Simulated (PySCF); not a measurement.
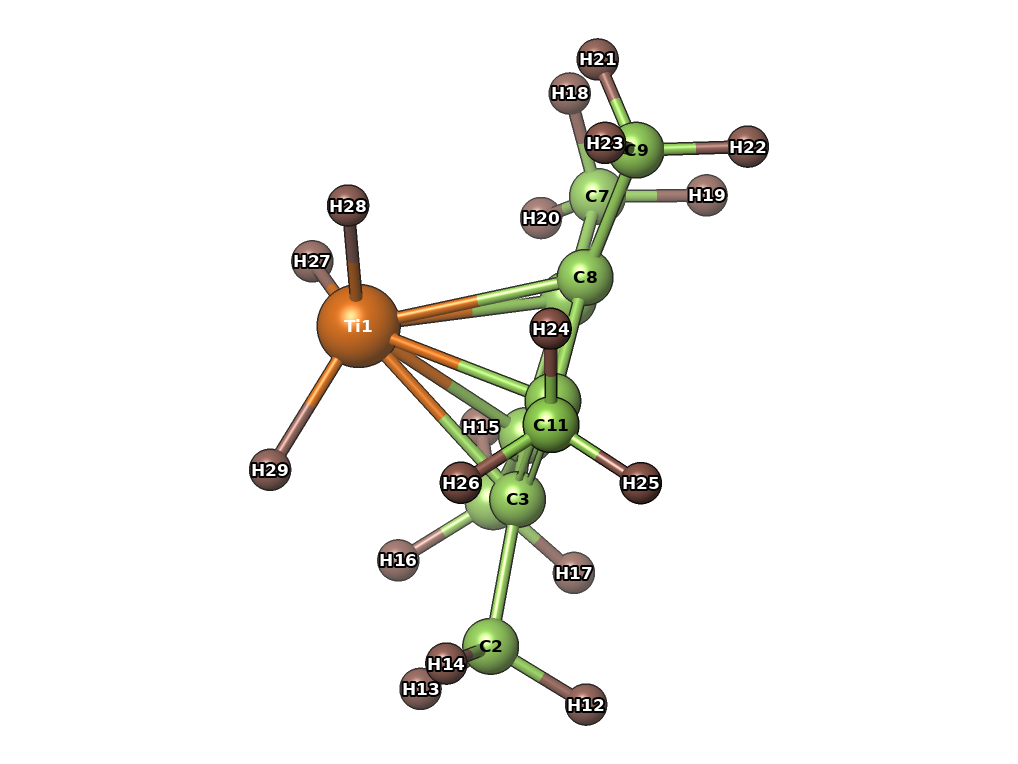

C10 lies behind C11. The molecule seen nearly along the C11–C10 bond, C11 in front. Distant atoms are faded towards the background colour. The species is neutral and a spin singlet. Computed geometry: PBE0-D3(BJ)/def2-SVP optimisation. No frequency run is at hand to confirm it as a minimum.

**What is the torsion angle H24–C11–C10–Ti1? The sign is positive where the front bond must turn clockwise to cover the back bond.**

−74°, synclinal (gauche). The bonds about C11–C10 are eclipsed.

The PBE0-D3(BJ)/def2-SVP geometry optimisation behind this (29 atoms in its input) took 4.8 min (wall time) on 2 threads of Intel Xeon Platinum 8488C, with a peak memory of 1.7 GiB. The host was shared with other jobs.
